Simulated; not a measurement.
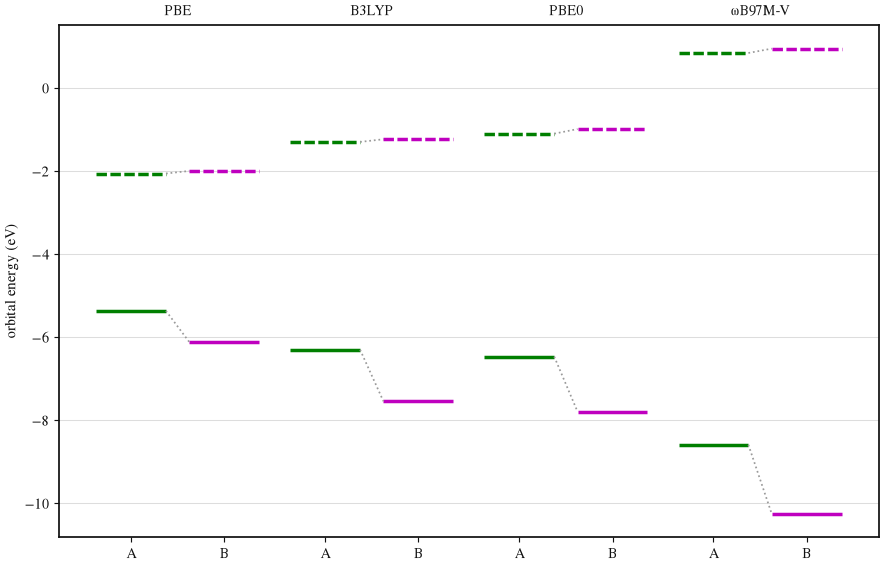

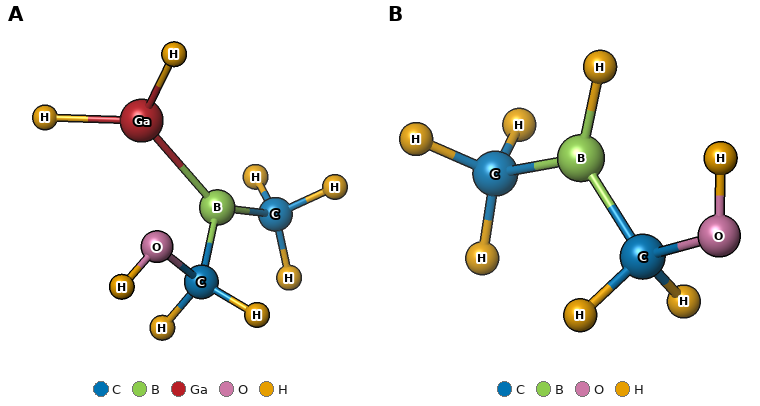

One change: A, C₂H₈BGaO (SMILES C[B]([GaH2])CO), becomes B, C₂H₇BO (SMILES CBCO). GaH₂ on B is replaced by H. HOMO (solid) and LUMO (dashed) computed in def2-TZVPP at PBE0-D4/def2-TZVP geometries, both minima by their frequencies, gas phase. Empty levels above zero depend strongly on the basis.

### What does the change do to HOMO and LUMO?

PBE: the HOMO falls by 0.75 eV, the LUMO rises by 0.06 eV, and the separation goes from 3.31 to 4.12 eV. B3LYP: the HOMO falls by 1.24 eV, the LUMO rises by 0.06 eV, and the separation goes from 5.00 to 6.31 eV. PBE0: the HOMO falls by 1.33 eV, the LUMO rises by 0.11 eV, and the separation goes from 5.37 to 6.81 eV. ωB97M-V: the HOMO falls by 1.66 eV, the LUMO rises by 0.10 eV, and the separation goes from 9.43 to 11.20 eV.

### Do the functionals agree on the effect?

They agree on the direction for both levels; the HOMO shift lies between −1.66 and −0.75 eV and the LUMO shift between 0.06 and 0.11 eV, while the separations themselves differ by up to 7.1 eV between functionals.

Note: one conformer of each flexible molecule.
